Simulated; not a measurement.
## TaN3H6Cl2: molecular dynamics (part 1 of 2)

TaN3H6Cl2, computed with RKS BHLYP-D4/def2-SVP.

It belongs to a series of runs on one base structure; here: dynamics from the start. Figures and captions count atoms from 1; the log counts them from 0 in places.

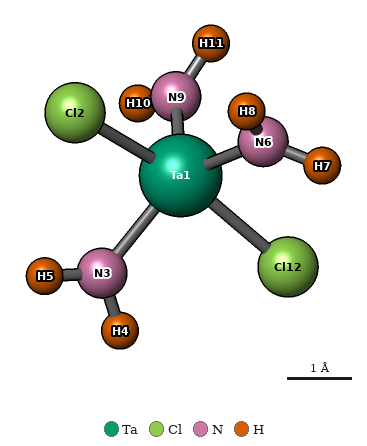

The starting structure (ball-and-stick view, seen at a tilt; atoms are numbered from 1 in the order of the input). Sticks mark near contacts.

**Input**
```yaml
crystal:
  periodic: [false, false, false]
  atoms:
    - { symbol: Ta, position_ang: [-0.203198, 0.351895, 8.2e-05] }
    - { symbol: Cl, position_ang: [1.982906, 1.279235, 0.029042] }
    - { symbol: "N", position_ang: [0.191265, -0.326709, 1.827054] }
    - { symbol: H, position_ang: [-0.347171, -1.047844, 2.282932] }
    - { symbol: H, position_ang: [1.07076, -0.180772, 2.299145] }
    - { symbol: "N", position_ang: [0.234534, -0.314624, -1.821463] }
    - { symbol: H, position_ang: [-0.293475, -1.031899, -2.29527] }
    - { symbol: H, position_ang: [1.125229, -0.166296, -2.27125] }
    - { symbol: "N", position_ang: [-1.224998, 2.010182, -0.00659] }
    - { symbol: H, position_ang: [-1.538328, 2.496123, 0.821595] }
    - { symbol: H, position_ang: [-1.5168, 2.502481, -0.838874] }
    - { symbol: Cl, position_ang: [-2.015725, -1.181071, -0.026405] }
basis:
  gaussian: { orbitals: def2-SVP }
hamiltonian:
  xc: { name: BHLYP }
  dispersion: d4
md:
  timestep: 0.5
  n_steps: 63
  ensemble: nvt_nose_hoover
  temperature: 1000.0
  initial_velocities: maxwell_boltzmann
  seed: 485311
```

Run as:
```bash
dft run input.yaml --threads 4 --pin off --max-ram 5120MiB --backend cpu --events-out ev --progress --plain --runs-dir out
```

**The program's output**
```
Engine: dft, aarch64-unknown-linux-gnu
Functional definition: BHLYP
  parameter a = 0.5
  exchange = (1 - a)*b88_x + a*exact_x
  correlation = lyp_c
1510 factors; integrals over basis functions are off by at most 2.4e-4 eV
mean field evaluation 1: about -31140.1574 eV, gradient 8.1e1 eV
mean field evaluation 2: about -31122.0969 eV, gradient 1.2e2 eV
mean field evaluation 4: about -31153.3901 eV, gradient 4.9e0 eV
mean field evaluation 8: about -31153.6032 eV, gradient 2.6e-1 eV
mean field evaluation 16: about -31153.6034 eV, gradient 2.9e-5 eV
mean field -31153.60337835 eV, -1144.8738074835 hartree, gradient 2.9e-5 eV, S^2 0.000000; 0 other end points of the search recorded, 0 dependent functions left out
the calculation of the forces begins
reference -31153.60359863 eV, -1144.8738155787 hartree; 37, 37 occupied and 103, 103 virtual orbitals, 1510 factors
md step     0: t =     0.00 fs  T =  1000.0 K  F+E_penalty+E_count = -31154.04290558 eV  E_kin = 1.292600 eV  conserved = -31152.75030559 eV  (30 SCF iters)
these checks for a lower state are left out or cut short: starts, cluster_reference, orbital_swaps, neighbouring_geometries, increment
1510 factors; integrals over basis functions are off by at most 2.5e-4 eV
mean field -31153.57635416 eV, -1144.8728143630 hartree, gradient 1.7e-5 eV, S^2 0.000000; 0 other end points of the search recorded, 0 dependent functions left out
the calculation of the forces begins
reference -31153.57657443 eV, -1144.8728224575 hartree; 37, 37 occupied and 103, 103 virtual orbitals, 1510 factors
md step     1: t =     0.50 fs  T =   980.2 K  F+E_penalty+E_count = -31154.01660610 eV  E_kin = 1.267029 eV  conserved = -31152.74957689 eV  (37 SCF iters, 3 dispersion substeps)
[... from here on the SCF iterations and repeated set-up lines of each step are left out, up to the last step ...]
md step     2: t =     1.00 fs  T =   929.5 K  F+E_penalty+E_count = -31153.94907353 eV  E_kin = 1.201419 eV  conserved = -31152.74765638 eV  (37 SCF iters, 3 dispersion substeps)
md step     3: t =     1.50 fs  T =   870.2 K  F+E_penalty+E_count = -31153.87024955 eV  E_kin = 1.124811 eV  conserved = -31152.74544634 eV  (37 SCF iters, 3 dispersion substeps)
md step     4: t =     2.00 fs  T =   827.8 K  F+E_penalty+E_count = -31153.81415089 eV  E_kin = 1.069957 eV  conserved = -31152.74421316 eV  (37 SCF iters, 3 dispersion substeps)
md step     5: t =     2.50 fs  T =   816.3 K  F+E_penalty+E_count = -31153.79977530 eV  E_kin = 1.055152 eV  conserved = -31152.74466361 eV  (37 SCF iters, 3 dispersion substeps)
md step     6: t =     3.00 fs  T =   831.2 K  F+E_penalty+E_count = -31153.82065318 eV  E_kin = 1.074420 eV  conserved = -31152.74630428 eV  (37 SCF iters, 3 dispersion substeps)
md step     7: t =     3.50 fs  T =   854.0 K  F+E_penalty+E_count = -31153.85178420 eV  E_kin = 1.103874 eV  conserved = -31152.74802217 eV  (37 SCF iters, 3 dispersion substeps)
md step     8: t =     4.00 fs  T =   864.3 K  F+E_penalty+E_count = -31153.86606601 eV  E_kin = 1.117159 eV  conserved = -31152.74906853 eV  (37 SCF iters, 3 dispersion substeps)
md step     9: t =     4.50 fs  T =   848.9 K  F+E_penalty+E_count = -31153.84631280 eV  E_kin = 1.097245 eV  conserved = -31152.74928585 eV  (36 SCF iters, 3 dispersion substeps)
md step    10: t =     5.00 fs  T =   804.8 K  F+E_penalty+E_count = -31153.78875827 eV  E_kin = 1.040307 eV  conserved = -31152.74873292 eV  (37 SCF iters, 3 dispersion substeps)
md step    11: t =     5.50 fs  T =   739.2 K  F+E_penalty+E_count = -31153.70259915 eV  E_kin = 0.955488 eV  conserved = -31152.74746118 eV  (37 SCF iters, 3 dispersion substeps)
md step    12: t =     6.00 fs  T =   667.9 K  F+E_penalty+E_count = -31153.60863154 eV  E_kin = 0.863324 eV  conserved = -31152.74573261 eV  (37 SCF iters, 3 dispersion substeps)
md step    13: t =     6.50 fs  T =   611.5 K  F+E_penalty+E_count = -31153.53417568 eV  E_kin = 0.790365 eV  conserved = -31152.74431693 eV  (36 SCF iters, 3 dispersion substeps)
md step    14: t =     7.00 fs  T =   585.9 K  F+E_penalty+E_count = -31153.50086603 eV  E_kin = 0.757280 eV  conserved = -31152.74418389 eV  (37 SCF iters, 3 dispersion substeps)
md step    15: t =     7.50 fs  T =   592.2 K  F+E_penalty+E_count = -31153.51039675 eV  E_kin = 0.765490 eV  conserved = -31152.74560971 eV  (37 SCF iters, 3 dispersion substeps)
md step    16: t =     8.00 fs  T =   614.1 K  F+E_penalty+E_count = -31153.54076568 eV  E_kin = 0.793795 eV  conserved = -31152.74779769 eV  (31 SCF iters, 3 dispersion substeps)
md step    17: t =     8.50 fs  T =   626.3 K  F+E_penalty+E_count = -31153.55817610 eV  E_kin = 0.809607 eV  conserved = -31152.74953945 eV  (36 SCF iters, 3 dispersion substeps)
md step    18: t =     9.00 fs  T =   608.6 K  F+E_penalty+E_count = -31153.53549134 eV  E_kin = 0.786629 eV  conserved = -31152.74998931 eV  (37 SCF iters, 3 dispersion substeps)
md step    19: t =     9.50 fs  T =   555.6 K  F+E_penalty+E_count = -31153.46573457 eV  E_kin = 0.718122 eV  conserved = -31152.74890294 eV  (36 SCF iters, 3 dispersion substeps)
md step    20: t =    10.00 fs  T =   480.2 K  F+E_penalty+E_count = -31153.36597160 eV  E_kin = 0.620710 eV  conserved = -31152.74671199 eV  (37 SCF iters, 3 dispersion substeps)
md step    21: t =    10.50 fs  T =   407.8 K  F+E_penalty+E_count = -31153.27008070 eV  E_kin = 0.527111 eV  conserved = -31152.74457286 eV  (36 SCF iters, 3 dispersion substeps)
md step    22: t =    11.00 fs  T =   362.6 K  F+E_penalty+E_count = -31153.21076655 eV  E_kin = 0.468720 eV  conserved = -31152.74379618 eV  (37 SCF iters, 3 dispersion substeps)
md step    23: t =    11.50 fs  T =   353.7 K  F+E_penalty+E_count = -31153.20006538 eV  E_kin = 0.457230 eV  conserved = -31152.74473615 eV  (37 SCF iters, 3 dispersion substeps)
md step    24: t =    12.00 fs  T =   371.0 K  F+E_penalty+E_count = -31153.22396821 eV  E_kin = 0.479526 eV  conserved = -31152.74651208 eV  (37 SCF iters, 3 dispersion substeps)
md step    25: t =    12.50 fs  T =   394.0 K  F+E_penalty+E_count = -31153.25495445 eV  E_kin = 0.509222 eV  conserved = -31152.74799565 eV  (36 SCF iters, 3 dispersion substeps)
md step    26: t =    13.00 fs  T =   404.4 K  F+E_penalty+E_count = -31153.26895228 eV  E_kin = 0.522751 eV  conserved = -31152.74868205 eV  (36 SCF iters, 3 dispersion substeps)
md step    27: t =    13.50 fs  T =   393.1 K  F+E_penalty+E_count = -31153.25400020 eV  E_kin = 0.508099 eV  conserved = -31152.74861480 eV  (36 SCF iters, 3 dispersion substeps)
md step    28: t =    14.00 fs  T =   360.2 K  F+E_penalty+E_count = -31153.21063243 eV  E_kin = 0.465650 eV  conserved = -31152.74793078 eV  (37 SCF iters, 3 dispersion substeps)
md step    29: t =    14.50 fs  T =   314.5 K  F+E_penalty+E_count = -31153.14999518 eV  E_kin = 0.406461 eV  conserved = -31152.74670684 eV  (37 SCF iters, 3 dispersion substeps)
md step    30: t =    15.00 fs  T =   270.9 K  F+E_penalty+E_count = -31153.09199131 eV  E_kin = 0.350167 eV  conserved = -31152.74520453 eV  (37 SCF iters, 3 dispersion substeps)
md step    31: t =    15.50 fs  T =   247.4 K  F+E_penalty+E_count = -31153.06032517 eV  E_kin = 0.319794 eV  conserved = -31152.74410853 eV  (37 SCF iters, 3 dispersion substeps)
md step    32: t =    16.00 fs  T =   256.3 K  F+E_penalty+E_count = -31153.07171604 eV  E_kin = 0.331279 eV  conserved = -31152.74421692 eV  (37 SCF iters, 3 dispersion substeps)
md step    33: t =    16.50 fs  T =   295.9 K  F+E_penalty+E_count = -31153.12421879 eV  E_kin = 0.382544 eV  conserved = -31152.74569115 eV  (34 SCF iters, 3 dispersion substeps)
md step    34: t =    17.00 fs  T =   349.4 K  F+E_penalty+E_count = -31153.19515060 eV  E_kin = 0.451674 eV  conserved = -31152.74778474 eV  (38 SCF iters, 3 dispersion substeps)
md step    35: t =    17.50 fs  T =   392.7 K  F+E_penalty+E_count = -31153.25233829 eV  E_kin = 0.507595 eV  conserved = -31152.74940163 eV  (36 SCF iters, 3 dispersion substeps)
md step    36: t =    18.00 fs  T =   407.1 K  F+E_penalty+E_count = -31153.27092028 eV  E_kin = 0.526233 eV  conserved = -31152.74973984 eV  (36 SCF iters, 3 dispersion substeps)
md step    37: t =    18.50 fs  T =   389.0 K  F+E_penalty+E_count = -31153.24598089 eV  E_kin = 0.502874 eV  conserved = -31152.74856712 eV  (36 SCF iters, 3 dispersion substeps)
md step    38: t =    19.00 fs  T =   352.3 K  F+E_penalty+E_count = -31153.19597533 eV  E_kin = 0.455430 eV  conserved = -31152.74640011 eV  (37 SCF iters, 3 dispersion substeps)
md step    39: t =    19.50 fs  T =   321.8 K  F+E_penalty+E_count = -31153.15420100 eV  E_kin = 0.415929 eV  conserved = -31152.74450038 eV  (37 SCF iters, 3 dispersion substeps)
md step    40: t =    20.00 fs  T =   318.8 K  F+E_penalty+E_count = -31153.14952508 eV  E_kin = 0.412019 eV  conserved = -31152.74410317 eV  (36 SCF iters, 3 dispersion substeps)
md step    41: t =    20.50 fs  T =   348.1 K  F+E_penalty+E_count = -31153.18821006 eV  E_kin = 0.449901 eV  conserved = -31152.74530563 eV  (36 SCF iters, 3 dispersion substeps)
md step    42: t =    21.00 fs  T =   396.6 K  F+E_penalty+E_count = -31153.25224507 eV  E_kin = 0.512624 eV  conserved = -31152.74707953 eV  (37 SCF iters, 3 dispersion substeps)
md step    43: t =    21.50 fs  T =   443.8 K  F+E_penalty+E_count = -31153.31404510 eV  E_kin = 0.573651 eV  conserved = -31152.74839132 eV  (37 SCF iters, 3 dispersion substeps)
md step    44: t =    22.00 fs  T =   473.4 K  F+E_penalty+E_count = -31153.35216571 eV  E_kin = 0.611871 eV  conserved = -31152.74889700 eV  (37 SCF iters, 3 dispersion substeps)
md step    45: t =    22.50 fs  T =   478.2 K  F+E_penalty+E_count = -31153.35760085 eV  E_kin = 0.618140 eV  conserved = -31152.74870662 eV  (36 SCF iters, 3 dispersion substeps)
md step    46: t =    23.00 fs  T =   460.3 K  F+E_penalty+E_count = -31153.33301632 eV  E_kin = 0.594972 eV  conserved = -31152.74794229 eV  (36 SCF iters, 3 dispersion substeps)
md step    47: t =    23.50 fs  T =   429.2 K  F+E_penalty+E_count = -31153.29091313 eV  E_kin = 0.554775 eV  conserved = -31152.74667006 eV  (37 SCF iters, 3 dispersion substeps)
md step    48: t =    24.00 fs  T =   400.6 K  F+E_penalty+E_count = -31153.25185278 eV  E_kin = 0.517801 eV  conserved = -31152.74519112 eV  (36 SCF iters, 3 dispersion substeps)
md step    49: t =    24.50 fs  T =   391.8 K  F+E_penalty+E_count = -31153.23896587 eV  E_kin = 0.506464 eV  conserved = -31152.74423679 eV  (36 SCF iters, 3 dispersion substeps)
md step    50: t =    25.00 fs  T =   413.4 K  F+E_penalty+E_count = -31153.26663065 eV  E_kin = 0.534420 eV  conserved = -31152.74456804 eV  (37 SCF iters, 3 dispersion substeps)
md step    51: t =    25.50 fs  T =   461.3 K  F+E_penalty+E_count = -31153.32944151 eV  E_kin = 0.596263 eV  conserved = -31152.74622887 eV  (36 SCF iters, 3 dispersion substeps)
md step    52: t =    26.00 fs  T =   516.3 K  F+E_penalty+E_count = -31153.40188076 eV  E_kin = 0.667341 eV  conserved = -31152.74838238 eV  (33 SCF iters, 3 dispersion substeps)
md step    53: t =    26.50 fs  T =   553.8 K  F+E_penalty+E_count = -31153.45097249 eV  E_kin = 0.715789 eV  conserved = -31152.74991152 eV  (35 SCF iters, 3 dispersion substeps)
md step    54: t =    27.00 fs  T =   556.4 K  F+E_penalty+E_count = -31153.45352132 eV  E_kin = 0.719176 eV  conserved = -31152.75000944 eV  (35 SCF iters, 3 dispersion substeps)
md step    55: t =    27.50 fs  T =   523.7 K  F+E_penalty+E_count = -31153.40876598 eV  E_kin = 0.676881 eV  conserved = -31152.74847515 eV  (36 SCF iters, 3 dispersion substeps)
md step    56: t =    28.00 fs  T =   473.9 K  F+E_penalty+E_count = -31153.34104448 eV  E_kin = 0.612502 eV  conserved = -31152.74600523 eV  (35 SCF iters, 3 dispersion substeps)
md step    57: t =    28.50 fs  T =   435.2 K  F+E_penalty+E_count = -31153.28837300 eV  E_kin = 0.562516 eV  conserved = -31152.74413175 eV  (36 SCF iters, 3 dispersion substeps)
md step    58: t =    29.00 fs  T =   428.8 K  F+E_penalty+E_count = -31153.27929210 eV  E_kin = 0.554237 eV  conserved = -31152.74411761 eV  (36 SCF iters, 3 dispersion substeps)
md step    59: t =    29.50 fs  T =   455.3 K  F+E_penalty+E_count = -31153.31438025 eV  E_kin = 0.588538 eV  conserved = -31152.74572798 eV  (36 SCF iters, 3 dispersion substeps)
md step    60: t =    30.00 fs  T =   497.0 K  F+E_penalty+E_count = -31153.36925065 eV  E_kin = 0.642410 eV  conserved = -31152.74763141 eV  (36 SCF iters, 3 dispersion substeps)
md step    61: t =    30.50 fs  T =   531.3 K  F+E_penalty+E_count = -31153.41374682 eV  E_kin = 0.686732 eV  conserved = -31152.74880072 eV  (37 SCF iters, 3 dispersion substeps)
md step    62: t =    31.00 fs  T =   542.9 K  F+E_penalty+E_count = -31153.42798790 eV  E_kin = 0.701786 eV  conserved = -31152.74904563 eV  (37 SCF iters, 3 dispersion substeps)
these checks for a lower state are left out or cut short: starts, cluster_reference, orbital_swaps, neighbouring_geometries, increment
1510 factors; integrals over basis functions are off by at most 2.8e-4 eV
mean field -31152.96766392 eV, -1144.8504454091 hartree, gradient 1.6e-5 eV, S^2 0.000000; 0 other end points of the search recorded, 0 dependent functions left out
the calculation of the forces begins
reference -31152.96788494 eV, -1144.8504535314 hartree; 37, 37 occupied and 103, 103 virtual orbitals, 1510 factors
1510 factors; integrals over basis functions are off by at most 2.8e-4 eV
mean field evaluation 544: about -31152.9677 eV, gradient 2.2e-5 eV
mean field -31152.96766392 eV, -1144.8504454091 hartree, gradient 1.6e-5 eV, S^2 0.000000; 1 other end points of the search recorded, 0 dependent functions left out
the calculation of the forces begins
reference -31152.96788494 eV, -1144.8504535314 hartree; 37, 37 occupied and 103, 103 virtual orbitals, 1510 factors
md step    63: t =    31.50 fs  T =   527.6 K  F+E_penalty+E_count = -31153.40664189 eV  E_kin = 0.681984 eV  conserved = -31152.74857179 eV  (34 SCF iters, 3 dispersion substeps)
```

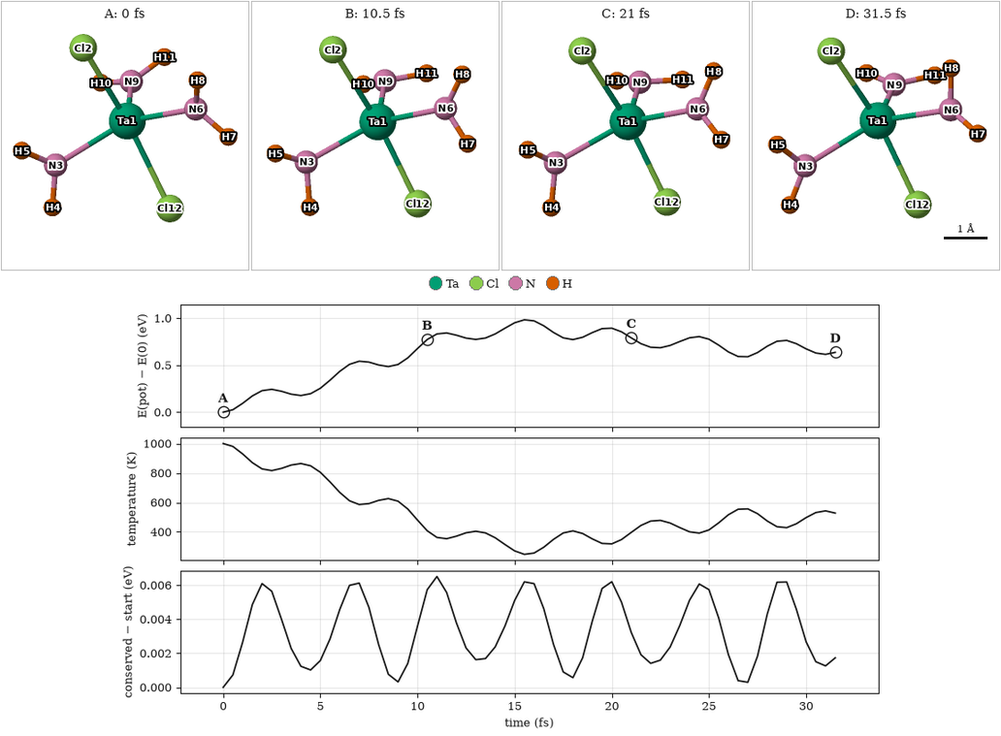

Frames of the molecular dynamics (ball-and-stick, seen at a tilt) above the curves, on which the letters mark them. The trajectory kept here has 64 frames over 31.5 fs. The temperature starts at 1000 K, ranges from 247 to 1000 K and averages 432 K over the second half. The potential energy ends 0.636 eV above its first value. The conserved quantity stays within 0.0065 eV. After an unweighted best fit of the last frame on the first, the root-mean-square displacement is 0.30 Å, and H8 has moved furthest (0.55 Å).

```
Total energy: -31153.40686291 eV, -1144.8665856742 hartree
Atom 0 at    -0.205190     0.359723     0.003291 Å, force     0.763594    -1.584383    -0.621055 eV/Å
Atom 1 at     1.966732     1.224267     0.117808 Å, force     0.620546     0.637996    -0.256482 eV/Å
Atom 2 at     0.343966    -0.447674     1.812165 Å, force     1.181270     0.963815    -0.371472 eV/Å
Atom 3 at    -0.105403    -1.025180     2.511963 Å, force    -0.109608     0.049803    -0.420530 eV/Å
Atom 4 at     1.342591    -0.266473     2.072300 Å, force    -1.656949    -0.358884    -0.178501 eV/Å
Atom 5 at     0.128552    -0.299919    -1.890195 Å, force     0.411341     1.144472     1.078613 eV/Å
Atom 6 at     0.076206    -1.167087    -2.404543 Å, force    -0.176250     0.083426     0.226990 eV/Å
Atom 7 at     0.808047     0.331300    -2.316583 Å, force    -0.063598    -0.491764    -0.146894 eV/Å
Atom 8 at    -1.355682     1.902564    -0.215860 Å, force    -0.248978     1.272265    -0.054180 eV/Å
Atom 9 at    -1.580878     2.628673     0.456112 Å, force     0.040353    -0.207811    -0.031607 eV/Å
Atom 10 at    -1.880771     2.080705    -1.076540 Å, force     0.362977    -0.221086     0.439138 eV/Å
Atom 11 at    -1.960745    -1.081843     0.005659 Å, force    -1.124699    -1.287849     0.335978 eV/Å
Dipole moment:    -0.163618     0.282564    -0.109873 e Å
```

The BHLYP-D4/def2-SVP dynamics run behind this (12 atoms in its input) needed 4.4 min on 4 threads of Arm Neoverse V1, with a peak memory of 0.44 GiB. The host was shared, and the program was a development build.
